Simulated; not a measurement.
# GaN (honeycomb monolayer): band edges against the vacuum level

Wanted: ionisation potential and electron affinity of GaN (honeycomb monolayer) from density functionals and G0W0.

Program: an electronic-structure code. Level of theory: density functionals and G0W0, plane waves, PAW, Coulomb interaction cut off across the vacuum. Results are calculated unless marked as measured.

### 1. Set-up

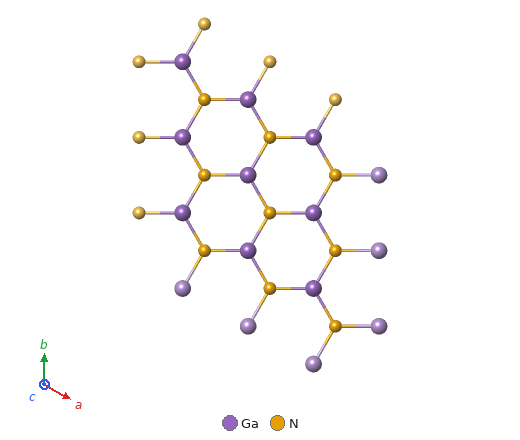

The starting structure, seen from above (gallium purple, nitrogen orange). 3×3×1 cells are drawn. Some periodic images of atoms are drawn too.

The cell holds 2 atoms: 1 Ga and 1 N. Cell: a = 3.212 Å, b = 3.212 Å, c = 23.200 Å, α = 90.0°, β = 90.0°, γ = 120.0°. Vacuum lies along c.

The structure was relaxed with PBE. The runs that relaxed it are not among those shown. The Coulomb interaction is cut off across the vacuum.

### 2. PBE, 9×9×1 mesh

Levels along a band path, at the cheap level, show where the edges lie and whether the meshes to come will hold them.

This step: DFT, PBE, plane waves, PAW; PAW set soft_1.

input.yaml reads:

```yaml
crystal:
  lattice:
    - [3.2121602344, 0.0, 0.0]
    - [-1.6060801172, 2.781812364, 0.0]
    - [0.0, 0.0, 23.2]
  atoms:
    - { symbol: Ga, position: [0.3333333333, 0.6666666667, 0.4999998985] }
    - { symbol: "N", position: [0.6666666667, 0.3333333333, 0.5000001015] }
  periodic: [true, true, false]
kpoints:
  mp_grid: { grid: [9, 9, 1] }
  band_path:
    path:
      - [0, 0, 0]
      - [0.5, 0, 0]
      - [0.3333333333333, 0.3333333333333, 0]
      - [0, 0, 0]
    npoints: 10
hamiltonian:
  xc: pbe
  pseudopotentials: { kind: paw, paw: { folder: soft_1 } }
scf:
  occupations: { method: fermi_dirac, width: 0.02 }
  n_extra_bands: 4
output:
  eigenvalues: true
  write_density: true
  write_potential: true
  elf: true
  volumetric_format: npy
```

On the command line:

```sh
$ dft run input.yaml --threads 3 --pin off --max-ram 92160MiB --backend cuda --events-out ev --progress --plain --runs-dir out --devices 1 --max-vram 13GiB
```

Numbers of over 12 decimals in the logs are rounded to 6 here.

What it wrote:

```text
Warning: the atoms were moved onto the symmetric positions of the space group found under crystal.symmetry.tolerance 1.0e-5 (fractional; no operation is sought that the atoms, as they stand in a round, miss by more than twice it, and no atom is moved by as much as it), and the run uses the moved positions. Before a round's move an operation carried an atom to 4.71e-6 Å from where it should land, the largest such dist [...]
scf.n_extra_bands = 4 over 9 filled bands (N_el = 18.0): the run solves 13 bands
GPUs: using 1 of 1 available (devices: 1).
Engine: dft, x86_64-unknown-linux-gnu
Pseudopotentials: kind: paw
Pseudopotential: Ga, paw, valence charge 13, recommended cutoff 420 eV (normal), soft_1/Ga.paw
Pseudopotential: N, paw, valence charge 5, recommended cutoff 420 eV (normal), soft_1/N.paw
Functional definition: PBE
  parameter kappa = 0.804
  parameter beta = 0.066725
  exchange = pbe_x(kappa = kappa, mu = beta*pi^2/3)
  correlation = pbe_c(beta = beta)
device memory: the entry about to start is reckoned to put 1.2 GiB on a device that reports 59.4 GiB free (of which the cap on the GPU budget leaves the run 13.0 GiB)
GPU FFT provider: cuFFT
GPU libraries: cuBLAS 13.8.2, cuFFT 12.4.0, cuSOLVER 12.3.4
Crystal: 2 atoms, lattice volume = 207.307 Å³
Basis set: ecut = 420 eV, 4085 PW (Γ)
Bands: 13, of which v1, the nominal top of the filled ones, is band 9 counted from 1 (8 counted from 0)
Symmetry: 12 space group operations
Space group: P-6m2 (ITA 187), of the structure as read, at distance tolerance 5.9e-5 Å
k-points: 12 of 81 (time reversal used)
Non-local potential: Ga, projectors of the file, l = 0: 2, l = 1: 2, l = 2: 3, l = 3: 1
Non-local potential: N, projectors of the file, l = 0: 2, l = 1: 2, l = 2: 1
PAW form: soft (Blöchl's): semilocal exchange-correlation on the pseudo side does not see the compensation charge
PAW one-centre angular grid: Ga, 590 points (default); XC on 64 Gauss nodes
PAW one-centre angular grid: N, 110 points (default); XC on 64 Gauss nodes
Initial density: superposition of atomic densities (neutral atoms: chi_scale 0, normalization atom)
Initial wavefunctions: pseudopotential atomic-orbital guess
GPU buffer pool allocated for 92160 grid points (all kernels)
GPU transforms: local potential and band sums: pruned to the plane-wave sphere, on 24×24×160
Functional: x = pbe(κ = 0.804, μ = 0.219515), c = pbe(β = 0.066725)
SCF iter   1: F=—  HF=-4170.024835 eV  |F-HF|=—  |Δ(HF+E_count)|=         —  Δρ=6.16e-2  dr2=1.02e1  ethr=3.10e-3  ⟨swp⟩=8.2  Hψ=1279  notcnv=0
preconditioner: auto → none  [insulator: Δε(μ)=4.308 eV  Ē_g=16.933 eV  σ=0.020 eV  W_gap=1.00  n_scr=12 (ndim 8)  ℏωp=10.9 eV  f_vac=0.785  D(μ)=0.00/eV (n_scr^D=0)  ε∞_Penn≈1.4]
SCF iter   2: F=—  HF=-4168.245075 eV  |F-HF|=—  |Δ(HF+E_count)|=    1.78e0  Δρ=4.73e-2  dr2=4.06e0  ethr=3.10e-3  ⟨swp⟩=4.1  Hψ=527  notcnv=0
SCF iter   3: F=—  HF=-4167.226079 eV  |F-HF|=—  |Δ(HF+E_count)|=    1.02e0  Δρ=9.77e-3  dr2=1.16e-1  ethr=3.10e-3  ⟨swp⟩=3.1  Hψ=455  notcnv=0
SCF iter   4: F=—  HF=-4167.227882 eV  |F-HF|=—  |Δ(HF+E_count)|=   1.80e-3  Δρ=3.92e-3  dr2=2.66e-2  ethr=6.46e-4  ⟨swp⟩=3.8  Hψ=465  notcnv=0
SCF iter   5: F=—  HF=-4167.213294 eV  |F-HF|=—  |Δ(HF+E_count)|=   1.46e-2  Δρ=1.34e-3  dr2=4.73e-3  ethr=1.48e-4  ⟨swp⟩=3.0  Hψ=354  notcnv=0
SCF iter   6: F=—  HF=-4167.212013 eV  |F-HF|=—  |Δ(HF+E_count)|=   1.28e-3  Δρ=6.99e-4  dr2=1.07e-3  ethr=2.63e-5  ⟨swp⟩=3.2  Hψ=274  notcnv=0
SCF iter   7: F=—  HF=-4167.211679 eV  |F-HF|=—  |Δ(HF+E_count)|=   3.34e-4  Δρ=4.34e-5  dr2=4.57e-6  ethr=5.92e-6  ⟨swp⟩=3.2  Hψ=299  notcnv=0
SCF iter   8: F=—  HF=-4167.211753 eV  |F-HF|=—  |Δ(HF+E_count)|=   7.42e-5  Δρ=1.43e-5  dr2=3.17e-7  ethr=2.54e-8  ⟨swp⟩=3.1  Hψ=330  notcnv=0
SCF iter   9: F=—  HF=-4167.211753 eV  |F-HF|=—  |Δ(HF+E_count)|=   4.23e-9  Δρ=1.12e-5  dr2=2.46e-7  ethr=5.56e-10  ⟨swp⟩=7.0  Hψ=911  notcnv=0
SCF iter  10: F=-4167.211753 eV  HF=-4167.211753 eV  |F-HF|=6.60e-8  |Δ(HF+E_count)|=   9.74e-8  Δρ=5.27e-6  dr2=5.30e-8  ethr=5.56e-10  ⟨swp⟩=1.1  Hψ=471  notcnv=0
SCF 1 converged in 10 iterations: F = -4167.211753 eV  dr2 = 5.30e-8
[...]
device memory: the entry about to start is reckoned to put 1.1 GiB on a device that reports 57.1 GiB free (of which the cap on the GPU budget leaves the run 13.0 GiB)
NSCF: frozen V_eff on 31 k-points, pencils in batches of 32, up to order 60
WARN: The output density's exchange-correlation potential varies sharply where the density is thin. Do not read a vacuum level from v_tot or v_xc, or from such a field of the output density. On a cell that repeats whose density bears no net charge and no dipole along the vacuum's axis use v_es (v_loc + v_h of the components); under efield.dipole_correction with no amplitude use v_es + v_field, which holds any externa [...]
SCF converged after 10 iterations
Free energy (F): -4167.211753 eV
Harris-Foulkes:  -4167.211753 eV  (|F-HF|=6.60e-8)
Internal energy: -4167.211753 eV  (E = F + TS)
E sigma→0 (E₀):  -4167.211753 eV
Fermi energy:    -4.209018 eV
--- Per-component energies (eV) ---
  E_band       = -269.324916
  E_kinetic    = 238.256525
  E_local      = -18785.979524  (includes V_loc(G=0)·N_el)
  E_nonlocal   = -55.988831
  E_hartree    = 9447.843911
  E_xc         = -121.207257
  E_vxc        = -129.227244  (∫ρ·V_xc dr)
  E_paw        = -2122.309526  (= ΣΔE_a)
  E_vpaw       = -432.075409  (= ΣTr[D̂ρ^β])
  E_aug_tail   = 0.000676  (compensation charges beyond the density's cutoff)
  E_ewald      = 7232.172273
  E_smearing   = -0.000000  (= −TS)
  E_closure    = 0.000000  (closes the sum)
  Σ components = -4167.211753   (vs F -4167.211753, Δ=0.00e0)
--- Band table (eV; the first three rows and the last of 12) ---
  k-point 0: bands = [... 5 lower, -17.7569, -7.8613, -5.5922, -5.5922, -3.1383, -0.5240 (-0.5277°), -0.1406, 0.6263]
  k-point 1: bands = [... 5 lower, -17.6896, -7.6681, -6.5984, -5.8362, -2.4210, -0.3594 (-0.3619°), 0.1634, 0.8193]
  k-point 2: bands = [... 5 lower, -17.4703, -8.3580, -7.1259, -6.4015, -1.3743, -0.0070 (-0.0074°), 0.9338, 1.3601]
  k-point 11: bands = [... 5 lower, -16.2240, -10.8420, -9.5338, -5.2937, -0.2255, 2.0874, 3.5797, 4.0465]
  ° read free of the cell's end (the report's vacuum.weakly_bound_levels)
```

The job ended after 8.6 s (1 × NVIDIA H100 80GB HBM3 (shared by 6 runs) with 3 threads of AMD EPYC 7R13 (Zen 3), shared host; peak memory 0.93 GiB).

Numbers from this step:

- filled bands: 9
- gap: 2.155 eV
- valence top at: K
- conduction bottom at: Γ
- least direct gap: 2.454 eV
- cell height: 23.2 Å
- thickness between outer atoms: 1.78e-15 Å
- ionisation potential (top face): 5.294 eV
- electron affinity (top face): 3.138 eV

The gap is indirect, with the least direct gap 0.30 eV higher.

Planar mean of the electrostatic potential energy against height above the sheet's middle:

```tsv
height above the sheet's middle (Å)	planar mean of the electrostatic potential energy (eV)
-4	-5.0e-4
-3	-0.00904
-2	-0.157
-1	-2.88
0	-9.12
1	-2.88
2	-0.157
3	-0.00904
4	-5.0e-4
```

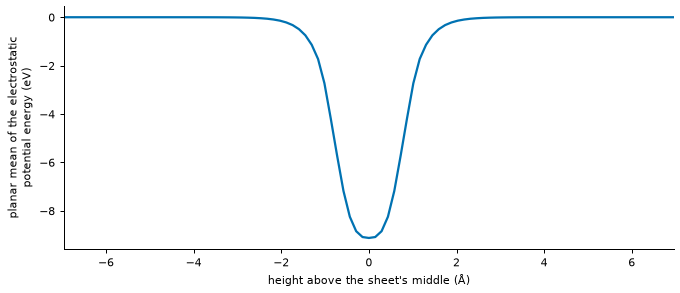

Planar mean of the electrostatic potential energy against height above the sheet's middle.

### 3. r2SCAN, 9×9×1 mesh

The meta-GGA depends on the orbitals through the kinetic-energy density, which usually opens the gap somewhat.

This step: DFT, r2SCAN, plane waves, PAW; PAW set soft_1.

input.yaml reads:

```yaml
crystal:
  lattice:
    - [3.2121602344, 0.0, 0.0]
    - [-1.6060801172, 2.781812364, 0.0]
    - [0.0, 0.0, 23.2]
  atoms:
    - { symbol: Ga, position: [0.3333333333, 0.6666666667, 0.4999998985] }
    - { symbol: "N", position: [0.6666666667, 0.3333333333, 0.5000001015] }
  periodic: [true, true, false]
kpoints:
  mp_grid: { grid: [9, 9, 1] }
  band_path:
    path: [[0.0, 0.0, 0.0], [0.5, 0.0, 0.0], [0.3333333333, 0.3333333333, 0.0]]
    npoints: 1
hamiltonian:
  xc: r2scan
  pseudopotentials: { kind: paw, paw: { folder: soft_1 } }
scf:
  occupations: { method: fixed }
  n_extra_bands: 4
output:
  eigenvalues: true
```

What it wrote:

```text
[...]
GPUs: using 1 of 1 available (devices: 1).
[...]
GPU FFT provider: cuFFT
GPU libraries: cuBLAS 13.8.2, cuFFT 12.4.0, cuSOLVER 12.3.4
Crystal: 2 atoms, lattice volume = 207.307 Å³
Basis set: ecut = 500 eV, 5251 PW (Γ), exchange–correlation on 96×96×720 points (64 copies of the dense FFT grid, shifted against one another)
Bands: 13, of which v1, the nominal top of the filled ones, is band 9 counted from 1 (8 counted from 0)
Symmetry: 12 space group operations
[...]
k-points: 12 of 81 (time reversal used)
[...]
GPU buffer pool allocated for 103680 grid points (all kernels)
[...]
SCF iter   1: F=—  HF=-4177.820955 eV  |F-HF|=—  |Δ(HF+E_count)|=         —  Δρ=5.85e-2  dr2=9.13e0  dr2_τ=7.19e-1  ethr=3.10e-3  ⟨swp⟩=5.2  Hψ=936  notcnv=0  defer=22
[...]
SCF iter   8: F=-4175.466921 eV  HF=-4175.466921 eV  |F-HF|=3.03e-9  |Δ(HF+E_count)|=   1.16e-7  Δρ=1.68e-6  dr2=3.87e-9  dr2_τ=1.13e-10  ethr=5.56e-10  ⟨swp⟩=10.3  Hψ=1027  notcnv=0
SCF 1 converged in 8 iterations: F = -4175.466921 eV  dr2 = 3.87e-9
[...]
NSCF: frozen V_eff on 3 k-points
SCF converged after 8 iterations
Free energy (F): -4175.466921 eV
[...]
Internal energy: -4175.466921 eV  (E = F + TS)
E sigma→0 (E₀):  -4175.466921 eV
Fermi energy:    -5.535438 eV
[...]
--- Band table (eV; the first three rows and the last of 12) ---
  k-point 0: bands = [... 5 lower, -18.3956, -8.1607, -5.7815, -5.7815, -2.9552, -0.2359 (-0.2474°), 0.1047, 0.7448]
  k-point 1: bands = [... 5 lower, -18.3315, -7.9613, -6.7901, -6.0330, -2.2357, -0.0641 (-0.0717°), 0.3956, 0.9368]
  k-point 2: bands = [... 5 lower, -18.1257, -8.5933, -7.4030, -6.6167, -1.1475, 0.3021 (0.3011°), 1.1602, 1.4841]
  k-point 11: bands = [... 5 lower, -16.9558, -11.0878, -9.8332, -5.5354, 0.0470, 2.5048, 3.8577, 4.4527]
  ° read free of the cell's end (the report's vacuum.weakly_bound_levels)
```

It took 10 s on 1 × NVIDIA H100 80GB HBM3 (shared by 6 runs) with 3 threads; peak memory 1.2 GiB.

This step gave:

```
gap                             : 2.580 eV
valence top at                  : K
conduction bottom at            : Γ
least direct gap                : 2.826 eV
cell height                     : 23.2 Å
thickness between outer atoms   : 1.78e-15 Å
ionisation potential (top face) : 5.535 eV
electron affinity (top face)    : 2.955 eV
```

The gap stands +0.42 eV against PBE.

### 4. HSE06, 9×9×1 mesh

HSE06 mixes in a quarter of exact exchange at short range. Exchange couples all pairs of k points, which makes a full band path dear, so levels are read on the mesh and at chosen points.

This step: DFT, HSE06, plane waves, PAW; PAW set soft_1.

Edit input.yaml of step 3 so:

```diff
@@ -15,3 +15,3 @@
 hamiltonian:
-  xc: r2scan
+  xc: hse06
   pseudopotentials: { kind: paw, paw: { folder: soft_1 } }
@@ -20,2 +20,3 @@
   n_extra_bands: 4
+  convergence: { dr2_threshold: 1.0e-10 }
 output:
```

What it wrote:

```text
[...]
GPUs: using 1 of 1 available (devices: 1).
[...]
davidson cushion auto → on  (no smearing: the cushion is to keep the highest requested band from converging to the state above it; pin scf.eigensolver.cushion to override)
[...]
GPU FFT provider: cuFFT
GPU libraries: cuBLAS 13.8.2, cuFFT 12.4.0, cuSOLVER 12.3.4
Crystal: 2 atoms, lattice volume = 207.307 Å³
Basis set: ecut = 420 eV, 4085 PW (Γ)
[...]
--- Band table (eV; the first three rows and the last of 12) ---
  k-point 0: bands = [... 5 lower, -20.2414, -8.7299, -6.2517, -6.2517, -2.5974, -0.3359, 0.0297, 0.7274]
  k-point 1: bands = [... 5 lower, -20.1493, -8.5214, -7.2664, -6.5108, -1.9336, -0.1455, 0.3402, 0.9293]
  k-point 2: bands = [... 5 lower, -19.8571, -9.1673, -7.9376, -7.1120, -0.8714, 0.3230, 1.1311, 1.4908]
  k-point 11: bands = [... 5 lower, -18.4617, -11.7834, -10.4642, -6.0041, 0.4018, 3.0493, 3.9542, 4.6707]
  the weakly bound empty levels are not read free of the cell's end (exact_exchange)
[key lines of the parts left out:]
Free energy (F): -4167.594162 eV
Fermi energy:    -6.004127 eV
```

The job ended after 17 s (1 × NVIDIA H100 80GB HBM3 (shared by 6 runs) with 3 threads; peak memory 1.4 GiB; 16 s of CPU time).

Numbers from this step:

```yaml
gap: 3.407 eV
valence_top_at: K
conduction_bottom_at: Γ
least_direct_gap: 3.654 eV
ionisation_potential_top_face: 6.004 eV
electron_affinity_top_face: 2.597 eV
```

The gap stands +1.25 eV against PBE.

### 5. PBE0, 9×9×1 mesh

PBE0 differs from HSE06 by long-range exchange, so the pair shows what that tail is worth.

This step: DFT, PBE0, plane waves, PAW; PAW set soft_1.

Edit input.yaml of step 4 so:

```diff
@@ -15,3 +15,3 @@
 hamiltonian:
-  xc: hse06
+  xc: pbe0
   pseudopotentials: { kind: paw, paw: { folder: soft_1 } }
@@ -20,3 +20,2 @@
   n_extra_bands: 4
-  convergence: { dr2_threshold: 1.0e-10 }
 output:
```

What it wrote:

```text
[...]
GPUs: using 1 of 1 available (devices: 1).
[...]
GPU FFT provider: cuFFT
GPU libraries: cuBLAS 13.8.2, cuFFT 12.4.0, cuSOLVER 12.3.4
Crystal: 2 atoms, lattice volume = 207.307 Å³
Basis set: ecut = 420 eV, 4085 PW (Γ)
Bands: 13, of which v1, the nominal top of the filled ones, is band 9 counted from 1 (8 counted from 0)
Symmetry: 12 space group operations
[...]
k-points: 12 of 81 (time reversal used)
[...]
--- Band table (eV; the first three rows and the last of 12) ---
  k-point 0: bands = [... 5 lower, -20.6616, -9.1544, -6.6254, -6.6254, -2.2697, -0.1251, 0.1611, 0.8300]
  k-point 1: bands = [... 5 lower, -20.5696, -8.9447, -7.6550, -6.8892, -1.5968, 0.0777, 0.4600, 1.0307]
  k-point 2: bands = [... 5 lower, -20.2775, -9.5785, -8.3564, -7.4986, -0.5275, 0.5983, 1.2425, 1.5848]
  k-point 11: bands = [... 5 lower, -18.8777, -12.2108, -10.8829, -6.3962, 0.7572, 3.4318, 4.3046, 5.0257]
  the weakly bound empty levels are not read free of the cell's end (exact_exchange)
[key lines of the parts left out:]
Free energy (F): -4167.692188 eV
Fermi energy:    -6.396237 eV
```

Wall time 20 s (1 × NVIDIA H100 80GB HBM3 (shared by 6 runs) with 3 threads); peak memory 1.4 GiB.

This step gave:

```
gap                             : 4.127 eV
valence top at                  : K
conduction bottom at            : Γ
least direct gap                : 4.356 eV
ionisation potential (top face) : 6.396 eV
electron affinity (top face)    : 2.270 eV
```

The gap stands +1.97 eV against PBE.

### 6. G0W0@PBE, 98 bands, 9×9×1 mesh

Now the one-shot GW correction: screening in the RPA, then the self-energy of the levels asked for. This step takes PAW set soft_1 files.

This step: G0W0 on PBE, plane waves, PAW; PAW set soft_1.

input.yaml reads:

```yaml
crystal:
  lattice:
    - [3.2121602344, 0.0, 0.0]
    - [-1.6060801172, 2.781812364, 0.0]
    - [0.0, 0.0, 23.2]
  atoms:
    - { symbol: Ga, position: [0.3333333333, 0.6666666667, 0.4999998985] }
    - { symbol: "N", position: [0.6666666667, 0.3333333333, 0.5000001015] }
  periodic: [true, true, false]
kpoints:
  mp_grid: { grid: [9, 9, 1] }
hamiltonian:
  xc: pbe
  pseudopotentials: { kind: paw, paw: { folder: soft_1 } }
scf:
  occupations: { method: fixed }
gw:
  n_empty_bands: 89
  ecut_chi: 33.0
  qp_bands: [v2, c2]
  qp_kpoints: band_edges
  screening: { model: contour_deformation }
```

What it wrote:

```text
[...]
GPUs: using 1 of 1 available (devices: 1).
[...]
GPU FFT provider: cuFFT
GPU libraries: cuBLAS 13.8.2, cuFFT 12.4.0, cuSOLVER 12.3.4
Crystal: 2 atoms, lattice volume = 207.307 Å³
Basis set: ecut = 420 eV, 4085 PW (Γ)
Bands: 13, of which v1, the nominal top of the filled ones, is band 9 counted from 1 (8 counted from 0)
Symmetry: 12 space group operations
[...]
10    11      1.5169    -8.8677    -3.7110   -14.1851  0.7597     3.2608     3.1232  root ?
    11     8     -9.5338   -20.0918     4.0162   -15.2597  0.7047   -10.3814   -10.3497  root
    11     9     -5.2936   -21.0767     3.2633   -17.0944  0.7492    -6.0260    -6.0125  root
    11    10     -0.2254    -5.2396    -3.1660    -9.6559  0.8000     1.0713     1.0249  root
    11    11      2.0874    -9.4951    -4.0737   -15.3099  0.7382     3.9936     3.8286  root ?
[key lines of the parts left out:]
SCF converged after 9 iterations
Free energy (F): -4167.211753 eV
Fermi energy:    -5.293605 eV
```

Elapsed: 16 s, on 1 × NVIDIA H100 80GB HBM3 (shared by 6 runs) with 3 threads; peak memory 1.1 GiB; 16 s of CPU time.

This step gave:

- bands summed: 98
- plane waves in the screening matrix: 99
- G0W0 gap on the mesh: 4.027 eV
- k of the valence top: 0.3333, 0.3333, 0
- k of the conduction bottom: 0, 0, 0
- starting gap on the mesh: 2.155 eV
- least direct G0W0 gap on the computed points: 4.281 eV

The gap on the mesh goes from 2.16 eV to 4.03 eV, a correction of +1.87 eV. Between the two edge states, bare exchange in place of the xc potential would open the gap by 7.77 eV, and correlation takes back 5.90 eV.

### 7. G0W0@PBE, 261 bands, 9×9×1 mesh

Another rung: the empty bands reach about as high as the screening cutoff, so the two stay in balance.

Edit input.yaml of step 6 so:

```diff
@@ -17,4 +17,4 @@
 gw:
-  n_empty_bands: 89
-  ecut_chi: 33.0
+  n_empty_bands: 252
+  ecut_chi: 66.0
   qp_bands: [v2, c2]
```

What it wrote:

```text
[...]
GPUs: using 1 of 1 available (devices: 1).
[...]
GPU FFT provider: cuFFT
GPU libraries: cuBLAS 13.8.2, cuFFT 12.4.0, cuSOLVER 12.3.4
Crystal: 2 atoms, lattice volume = 207.307 Å³
Basis set: ecut = 420 eV, 4085 PW (Γ)
Bands: 13, of which v1, the nominal top of the filled ones, is band 9 counted from 1 (8 counted from 0)
Symmetry: 12 space group operations
[...]
10    11      1.5169    -8.8677    -3.9330   -14.1851  0.7543     2.9921     2.9012  root
    11     8     -9.5338   -20.0918     3.7840   -15.2597  0.7051   -10.6355   -10.5819  root
    11     9     -5.2936   -21.0767     3.0887   -17.0944  0.7402    -6.2082    -6.1872  root
    11    10     -0.2254    -5.2396    -3.4324    -9.6559  0.7966     0.7844     0.7584  root
    11    11      2.0874    -9.4951    -4.3282   -15.3099  0.7324     3.6834     3.5740  root ?
[key lines of the parts left out:]
SCF converged after 9 iterations
Free energy (F): -4167.211753 eV
Fermi energy:    -5.293605 eV
```

It took 21 s on 1 × NVIDIA H100 80GB HBM3 (shared by 6 runs) with 3 threads; peak memory 1.4 GiB; 26 s of CPU time.

Numbers from this step:

```yaml
bands_summed: 261
plane_waves_in_the_screening_matrix: 247
g0w0_gap_on_the_mesh: 4.132 eV
k_of_the_valence_top: 0.3333, 0.3333, 0
k_of_the_conduction_bottom: 0, 0, 0
starting_gap_on_the_mesh: 2.155 eV
least_direct_g0w0_gap_on_the_computed_points: 4.407 eV
```

Against the run with 9×9×1 mesh, 89 empty bands, screening to 33 eV, PAW set soft_1 files, the gap moves by +0.10 eV.

(Part 1 of 2 ends here.)

[Paths, hosts, dates, memory and timing lines, banners, echoed tables and standing remarks are left out of the program output.]

[Logs are printed without paths, hosts, clocks, repeated set-up lines and the standing remarks that a program may print on its own settings, such as how far it seeks lower states.]

[Runs of the session that timed out or met a known fault of the program may be left out.]

[Cells called generated may have been cut or substituted from an entry of the Crystallography Open Database or the Materials Project.]

[Hosts, paths, dates, database ids (printed as entryN), source tags and the programs' standing remarks are cut or masked in the printed files.]
